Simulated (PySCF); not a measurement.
C$_{3}$H$_{4}$F$_{2}$: spin–spin coupling calculation

- system: C$_{3}$H$_{4}$F$_{2}$, SMILES C=C(F)CF
- method: B97-2/pcJ-1 indirect spin-spin coupling, non-relativistic, gas phase (PySCF 2.14.0)

The geometry comes from this level: PBE0-D3(BJ)/def2-SVP. Figures and captions count atoms from 1; the log counts them from 0 in places.

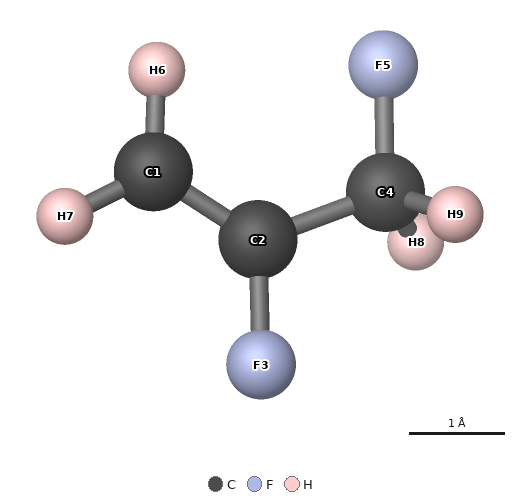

**Figure 1.** The structure as given in the input (ball-and-stick view, seen at a tilt; atoms are numbered from 1 in the order of the input).

**Input**
```
{"job": {"kind": "j", "xc": "B97-2", "basis": "pcJ-1"}, "charge": 0, "multiplicity": 1}
C      1.045430     0.374915     0.870989
C      0.372531     0.275429    -0.266660
F      0.810375     0.814860    -1.408446
C     -0.932563    -0.420846    -0.480917
F     -1.386469    -0.978058     0.675619
H      0.636038    -0.085740     1.769070
H      1.994838     0.909962     0.913953
H     -0.806626    -1.205711    -1.248892
H     -1.675461     0.303076    -0.862598
```

The first line tells a small driver script what to run in PySCF; the rest is the geometry in Å.

Machine: 1 CPU thread, shared host.

Launched with:
```bash
OMP_NUM_THREADS=1 python <driver script> task.json out
```

**Log**
```
coarse grid: 7912 points
cycle   1  E = -316.1748723972  dE =  5.417e-01  |g| = 6.627e-01  |ddm| = 2.373e+00
cycle   2  E = -316.0803442807  dE =  9.453e-02  |g| = 9.973e-01  |ddm| = 9.947e-01
cycle   3  E = -316.2453992593  dE = -1.651e-01  |g| = 9.397e-02  |ddm| = 6.442e-01
cycle   4  E = -316.2470143157  dE = -1.615e-03  |g| = 4.988e-02  |ddm| = 1.113e-01
cycle   5  E = -316.2475056608  dE = -4.913e-04  |g| = 1.289e-02  |ddm| = 4.013e-02
cycle   6  E = -316.2475379440  dE = -3.228e-05  |g| = 2.882e-03  |ddm| = 1.037e-02
cycle   7  E = -316.2475397968  dE = -1.853e-06  |g| = 3.031e-04  |ddm| = 2.165e-03
final grid: 78320 points
cycle   8  E = -316.2784588215  dE = -1.212e-04  |g| = 1.182e-02  |ddm| = 2.027e-02
cycle   9  E = -316.2784415008  dE =  1.732e-05  |g| = 1.592e-02  |ddm| = 1.422e-02
cycle  10  E = -316.2784750066  dE = -3.351e-05  |g| = 1.016e-03  |ddm| = 9.330e-03
cycle  11  E = -316.2784751739  dE = -1.673e-07  |g| = 4.245e-04  |ddm| = 9.063e-04
cycle  12  E = -316.2784752066  dE = -3.273e-08  |g| = 1.109e-04  |ddm| = 3.325e-04
cycle  13  E = -316.2784752086  dE = -1.951e-09  |g| = 1.820e-05  |ddm| = 8.240e-05
cycle  14  E = -316.2784752086  dE = -4.735e-11  |g| = 1.113e-05  |ddm| = 2.002e-05
```

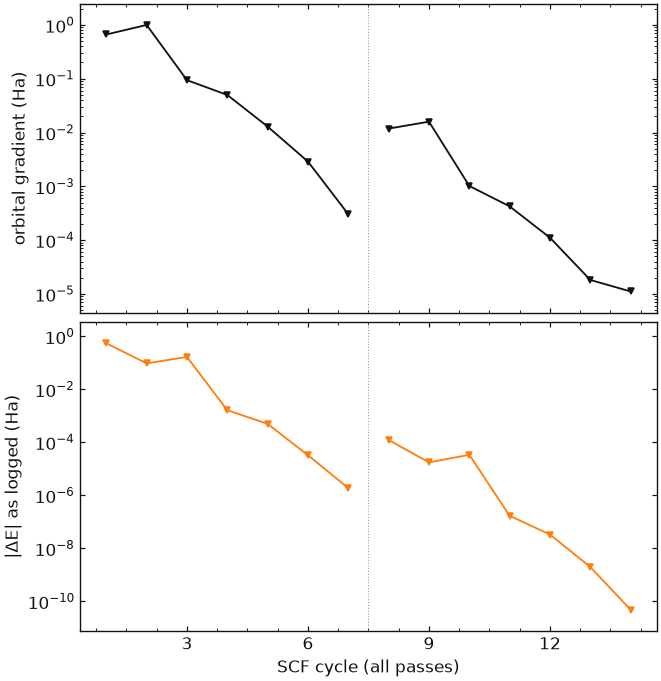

**Figure 2.** Convergence of the self-consistent field: orbital gradient and size of the energy change against the SCF cycle. The dotted line marks the change from a coarse to the final integration grid. The first 7 cycles use a coarse grid, the final grid takes over at cycle 8, and the field converges after 14 cycles in all.

```
converged SCF energy = -316.2784752086

Indirect spin-spin couplings (Hz)
  i      j    bonds     total        FC       PSO       DSO        SD
  0 C    1 C    1     94.399    98.639    -8.494     0.250     4.004
  0 C    2 F    2      9.563    21.528   -21.848    -0.319    10.202
  0 C    3 C    2      4.959     5.201    -0.197    -0.036    -0.010
  0 C    4 F    3      5.350     6.599    -1.111    -0.004    -0.134
  0 C    5 H    1    161.131   159.544     0.456     0.707     0.425
  0 C    6 H    1    156.691   155.024     0.576     0.672     0.419
  0 C    7 H    3      4.410     4.440     0.410    -0.420    -0.021
  0 C    8 H    3      4.424     4.455     0.409    -0.418    -0.021
  1 C    2 F    1   -312.688  -304.393   -10.743     0.841     1.607
  1 C    3 C    1     60.123    60.478    -1.527     0.321     0.852
  1 C    4 F    2     15.919    21.260    -5.262     0.077    -0.157
  1 C    5 H    2      6.720     8.635    -1.515    -0.213    -0.186
  1 C    6 H    2     -7.532    -5.753    -1.326    -0.317    -0.136
  1 C    7 H    2     -7.520    -7.636    -0.049     0.062     0.103
  1 C    8 H    2     -7.497    -7.614    -0.049     0.062     0.103
  2 F    3 C    2     42.461    48.322    -5.199     0.019    -0.681
  2 F    4 F    3    -52.333   -28.323   -36.946    -1.585    14.521
  2 F    5 H    3     42.560    47.183    -2.797    -2.347     0.521
  2 F    6 H    3     15.106    20.301    -4.001    -0.395    -0.799
  2 F    7 H    3     -2.837    -3.142     0.921    -0.140    -0.476
  2 F    8 H    3     -2.940    -3.253     0.931    -0.149    -0.469
  3 C    4 F    1   -230.668  -272.587    22.275     0.718    18.925
  3 C    5 H    3      1.825     1.911    -0.016    -0.051    -0.019
  3 C    6 H    3      5.350     5.377     0.376    -0.476     0.073
  3 C    7 H    1    141.505   140.599    -0.407     1.081     0.231
  3 C    8 H    1    141.475   140.569    -0.407     1.081     0.231
  4 F    5 H    4      6.719     7.369    -1.836     1.145     0.040
  4 F    6 H    4      7.012     7.029     1.515    -1.465    -0.068
  4 F    7 H    2     45.368    38.950    10.793    -1.363    -3.013
  4 F    8 H    2     45.420    39.008    10.791    -1.362    -3.016
  5 H    6 H    2     -2.929    -3.265     3.740    -3.441     0.037
  5 H    7 H    4     -2.487    -2.277     1.269    -1.438    -0.041
  5 H    8 H    4     -2.502    -2.292     1.260    -1.429    -0.041
  6 H    7 H    4     -2.325    -2.217     1.638    -1.774     0.029
  6 H    8 H    4     -2.340    -2.233     1.637    -1.773     0.029
  7 H    8 H    2    -14.925   -15.395     1.945    -1.854     0.378
```

**Key numbers**

```csv
quantity,value
outcome,converged
total energy,−316.278475 hartree
HOMO,−7.37 eV
LUMO,0.21 eV
dipole moment,0.42 D
wall time,16 s
peak memory,0.74 GiB
```

Hardware: one thread of Intel Xeon 6975P-C. The machine was shared with other jobs.
